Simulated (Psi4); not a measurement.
**GaH3 (SMILES [GaH3]): QCISD/pcSseg-1**

What is the energy change on altering one bond length of GaH3 at QCISD/pcSseg-1? Input form: a Python script.

Program for the calculation: Psi4 1.11.

8 further runs of the same task are left out: 2 for a known fault of the program, 6 set aside as unsound or not needed.

## Step 1: Starting point

GaH3 has 4 atoms, charge 0, and is taken as a singlet. SMILES: `[GaH3]`. The shape is that of a PBE0-D4/def2-TZVP optimisation.

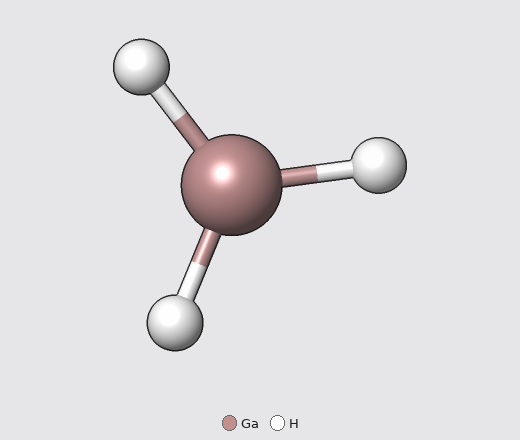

The structure, seen from a chosen angle (gallium pink, hydrogen white).

## Step 2: The energy at QCISD/pcSseg-1

Contents of calc.py:

```python
import psi4

psi4.set_memory(1600000000)
psi4.set_num_threads(1)
psi4.set_output_file('output.dat', False)

m = psi4.geometry("""
0 1
Ga
H 1 1.568434
H 1 1.568404 2 119.9994
H 1 1.568358 3 120.00294 2 179.88964
""")

psi4.set_options({
    'basis': 'pcSseg-1',
    'reference': 'rhf',
    'freeze_core': True,
    'scf_type': 'pk',
})

E = psi4.energy("qcisd", molecule=m)
print(f'total energy {E:.8f} hartree = {E * 27.211386:.5f} eV')
```

On the command line:

```console
$ python calc.py
```

output.dat:

```text
Psi4 1.11 release

   => Loading Basis Set <=

    Name: PCSSEG-1
    Role: ORBITAL
    Keyword: BASIS

         ---------------------------------------------------------
                                   SCF
                              RHF Reference
                        1 Threads,   1525 MiB Core
         ---------------------------------------------------------

  ==> Geometry <==

    Molecular point group: c1
    Full point group: C1

    Geometry (in Angstrom), charge = 0, multiplicity = 1:

       Center              X                  Y                   Z               Mass
    ------------   -----------------  -----------------  -----------------  -----------------
         GA           0.000036644757    -0.000000242101    -0.000001749225    68.925573500000
         H            0.000036644757    -0.000000242101     1.568432250775     1.007825032230
         H            0.000036644757     1.358285677366    -0.784189525331     1.007825032230
         H           -0.002579439692    -1.358268877902    -0.784123095232     1.007825032230

  Running in c1 symmetry.

  Rotational constants: A =      4.53335  B =      4.53309  C =      2.26661 [cm^-1]
  Rotational constants: A = 135906.47685  B = 135898.71194  C =  67951.33739 [MHz]
  Nuclear repulsion =   31.962563877615406

  Charge       = 0
  Multiplicity = 1
  Electrons    = 34
  Nalpha       = 17
  Nbeta        = 17

  ==> Algorithm <==

  SCF Algorithm Type is PK.
  DIIS enabled.
  MOM disabled.
  Fractional occupation disabled.
  Guess Type is SAD.
  Energy threshold   = 1.00e-08
  Density threshold  = 1.00e-08
  Integral threshold = 1.00e-12

  ==> Primary Basis <==

  Basis Set: PCSSEG-1
    Blend: PCSSEG-1
    Number of shells: 24
    Number of basis functions: 56
    Number of Cartesian functions: 59
    Spherical Harmonics?: true
    Max angular momentum: 2

  ==> Integral Setup <==

  Using in-core PK algorithm.
   Calculation information:
      Number of atoms:                   4
      Number of AO shells:              24
      Number of primitives:             50
      Number of atomic orbitals:        59
      Number of basis functions:        56

      Integral cutoff                 1.00e-12
      Number of threads:                 1

  Performing in-core PK
  Using 2548812 doubles for integral storage.
  We computed 45150 shell quartets total.
  Whereas there are 45150 unique shell quartets.

  ==> DiskJK: Disk-Based J/K Matrices <==

    J tasked:                  Yes
    K tasked:                  Yes
    wK tasked:                  No
    Memory [MiB]:             1144
    Schwarz Cutoff:          1E-12

  Minimum eigenvalue in the overlap matrix is 1.9280592093E-02.
  Reciprocal condition number of the overlap matrix is 5.1500615095E-03.
    Using symmetric orthogonalization.

  ==> Pre-Iterations <==

  SCF Guess: Superposition of Atomic Densities via on-the-fly atomic UHF (no occupation information).

   -------------------------
    Irrep   Nso     Nmo
   -------------------------
     A         56      56
   -------------------------
    Total      56      56
   -------------------------

  ==> Iterations <==

                        Total Energy        Delta E     RMS |[F,P]|

   @RHF iter SAD: -1920.40713092042665   -1.92041e+03   0.00000e+00
   @RHF iter   1: -1923.27400953186111   -2.86688e+00   4.82977e-02 ADIIS/DIIS
   @RHF iter   2: -1923.10965174660669    1.64358e-01   5.90391e-02 ADIIS/DIIS
   @RHF iter   3: -1924.72314495728824   -1.61349e+00   2.51107e-03 ADIIS/DIIS
   @RHF iter   4: -1924.73023462462697   -7.08967e-03   3.42772e-04 ADIIS/DIIS
   @RHF iter   5: -1924.73049209912779   -2.57475e-04   7.76912e-05 DIIS
   @RHF iter   6: -1924.73050318113587   -1.10820e-05   8.64147e-06 DIIS
   @RHF iter   7: -1924.73050335299558   -1.71860e-07   1.70264e-06 DIIS
   @RHF iter   8: -1924.73050336269171   -9.69612e-09   1.68815e-07 DIIS
   @RHF iter   9: -1924.73050336275946   -6.77574e-11   2.01206e-08 DIIS
   @RHF iter  10: -1924.73050336275810    1.36424e-12   2.66045e-09 DIIS
  Energy and wave function converged.

  ==> Post-Iterations <==

    Orbital Energies [Eh]
    ---------------------

    Doubly Occupied:

       1A   -378.722557     2A    -48.075136     3A    -42.444151
       4A    -42.440789     5A    -42.440788     6A     -6.363486
       7A     -4.482419     8A     -4.475018     9A     -4.475018
      10A     -1.199484    11A     -1.194614    12A     -1.194614
      13A     -1.188111    14A     -1.188110    15A     -0.601578
      16A     -0.431887    17A     -0.431875

    Virtual:

      18A      0.033870    19A      0.164757    20A      0.175366
      21A      0.175375    22A      0.272441    23A      0.365133
      24A      0.365134    25A      0.421997    26A      0.421999
      27A      0.487915    28A      0.518715    29A      0.518718
      30A      0.528102    31A      0.729838    32A      0.954922
      33A      0.954945    34A      1.552848    35A      1.552853
      36A      1.623149    37A      1.655524    38A      1.655545
      39A      2.130013    40A      2.218352    41A      2.319609
      42A      2.319628    43A      2.414838    44A      2.414857
      45A      2.667573    46A      2.980948    47A      2.981001
      48A      5.163331    49A      5.389320    50A      5.389325
      51A     29.183831    52A     29.311083    53A     29.311089
      54A    131.388543    55A    131.483307    56A    131.483312

    Final Occupation by Irrep:
              A
    DOCC [    17 ]
    NA   [    17 ]
    NB   [    17 ]

  @RHF Final Energy: -1924.73050336275810

   => Energetics <=

    Nuclear Repulsion Energy =             31.9625638776154055
    One-Electron Energy =               -2750.6868607573774170
    Two-Electron Energy =                 793.9937935170036098
    Total Energy =                      -1924.7305033627580997

Computation Completed

Properties will be evaluated at   0.000000,   0.000000,   0.000000 [a0]

Properties computed using the SCF density matrix

 Multipole Moments:

 ------------------------------------------------------------------------------------
     Multipole            Electronic (a.u.)      Nuclear  (a.u.)        Total (a.u.)
 ------------------------------------------------------------------------------------

 L = 1.  Multiply by 2.5417464519 to convert [e a0] to [Debye]
 Dipole X            :          0.0041582           -0.0025892            0.0015689
 Dipole Y            :         -0.0000379            0.0000171           -0.0000208
 Dipole Z            :         -0.0002205            0.0001236           -0.0000970
 Magnitude           :                                                    0.0015721

 ------------------------------------------------------------------------------------

	total time  =          1 seconds =       0.02 minutes
 MINTS: Wrapper to libmints.

   Calculation information:
      Number of threads:                 1
      Number of atoms:                   4
      Number of AO shells:              24
      Number of SO shells:              24
      Number of primitives:             50
      Number of atomic orbitals:        59
      Number of basis functions:        56

      Number of irreps:                  1
      Integral cutoff                 1.00e-12
      Number of functions per irrep: [  56 ]

 OEINTS: Overlap, kinetic, potential, dipole, and quadrupole integrals
         stored in file 35.

      Computing two-electron integrals...done
      Computed 640788 non-zero two-electron integrals.
        Stored in file 33.

        ==> Transform all two-electron integrals <==

	Presorting SO-basis two-electron integrals.
	Sorting File: SO Ints (nn|nn) nbuckets = 1
	Constructing frozen core operators
	Starting first half-transformation.
	Sorting half-transformed integrals.
	First half integral transformation complete.
	Starting second half-transformation.
	Two-electron integral transformation complete.

	total time  =          0 seconds =       0.00 minutes

        **********************************************************
        *                                                        *
        *                   CCSD Integral Sort                   *
        *                                                        *
        **********************************************************

        CC integral sort will use                     27.85 mb

        Number of (ab|cd) temporary files:                2
        Number of (ab|ci) temporary files:                3
        Starting temporary file number:                 270

        Initial sort........done.

        Sort (IJ|KL)........done.
        Sort (IJ|KA) 1/2....done.
        Sort (IJ|KA) 2/2....done.
        Sort (IA|JB)........done.
        Sort (IJ|AB)........done.
        Sort (IA|BC) 1/3....done.
        Sort (IA|BC) 2/3....done.
        Sort (IA|BC) 3/3....done.
        Sort (AB|CD) 1/2....done.
        Sort (AB|CD) 2/2....done.

	total time  =          0 seconds =       0.00 minutes

        *****************************************************
        *                                                   *
        *                       QCISD                       *
        *                                                   *
        *****************************************************

  ==> Input parameters <==

        Freeze core orbitals?                 yes
        Use frozen natural orbitals?           no
        r_convergence:                  1.000e-07
        e_convergence:                  1.000e-06
        Number of DIIS vectors:                 8
        Number of frozen core orbitals:         9
        Number of active occupied orbitals:     8
        Number of active virtual orbitals:     39
        Number of frozen virtual orbitals:      0

  ==> Memory <==

        available memory =                           1525.88 mb
        minimum memory requirements for QCISD =         2.26 mb

  ==> Define tiling <==

        v(ab,cd) diagrams will be evaluated in   1 blocks.
        v(ab,ci) diagrams will be evaluated in   1 blocks over ov2.
        v(ab,ci) diagrams will be evaluated in   1 blocks over ov.

  Allocate cpu memory (     6.90 mb).....done.
  Initialize cpu memory..................done.

  ==> MP4(SDQ) <==

        1st-order doubles amplitudes...............done.
        MP2 energy.................................done.
        MP3 energy.................................done.
        2nd-order singles and doubles amplitudes...done.
        MP4(SD)....................................done.
        MP4(Q).....................................done.

  Begin singles and doubles quadratic ci iterations

   Iter  DIIS          Energy       d(Energy)          |d(T)|     time
      0   0 1   -0.2079346448   -0.2079346448    0.0218320566        0
      1   1 1   -0.2065247843    0.0014098606    0.0099164873        1
      2   2 1   -0.2081065911   -0.0015818069    0.0041097010        0
      3   3 1   -0.2084141705   -0.0003075794    0.0020381104        0
      4   4 1   -0.2083571031    0.0000570674    0.0002584289        0
      5   5 1   -0.2083609100   -0.0000038069    0.0000825588        0
      6   6 1   -0.2083628834   -0.0000019735    0.0000186473        0
      7   7 1   -0.2083626171    0.0000002663    0.0000043396        0
      8   8 1   -0.2083625349    0.0000000822    0.0000015425        0
      9   8 2   -0.2083625433   -0.0000000084    0.0000003582        0
     10   8 3   -0.2083625460   -0.0000000027    0.0000001056        0
     11   8 4   -0.2083625510   -0.0000000050    0.0000000278        0

  QCISD iterations converged!

        T1 diagnostic:                         0.012421618234
        D1 diagnostic:                         0.026271690145

        OS MP2 correlation energy:            -0.143911452427
        SS MP2 correlation energy:            -0.049654202103
        MP2 correlation energy:               -0.193565654529
      * MP2 total energy:                  -1924.924069017287

        OS MP2.5 correlation energy:          -0.147648840454
        SS MP2.5 correlation energy:          -0.046386614283
        MP2.5 correlation energy:             -0.194035454737
      * MP2.5 total energy:                -1924.924538817495

        OS MP3 correlation energy:            -0.151386228481
        SS MP3 correlation energy:            -0.043119026464
        MP3 correlation energy:               -0.194505254945
      * MP3 total energy:                  -1924.925008617703

        OS MP4(SDQ) correlation energy:       -0.161543020786
        SS MP4(SDQ) correlation energy:       -0.046634805313
        MP4(SDQ) correlation energy:          -0.209205234019
      * MP4(SDQ) total energy:             -1924.939708596777

        OS QCISD correlation energy:          -0.161557588515
        SS QCISD correlation energy:          -0.046804962478
        QCISD correlation energy:             -0.208362550993
      * QCISD total energy:                -1924.938865913751

  Total time for QCISD iterations:       0.19 s (user)
                                         0.21 s (system)
                                            1 s (total)

  Time per iteration:                    0.02 s (user)
                                         0.02 s (system)
                                         0.09 s (total)

	total time  =          1 seconds =       0.02 minutes
```

On the terminal:

```text
total energy -1924.93886591 hartree = -52380.25451 eV
```

Wall time 4.2 s (1 thread of Intel Xeon Platinum 8488C (Sapphire Rapids), shared host); peak memory 0.25 GiB.

(Continued in part 2 of 2.)
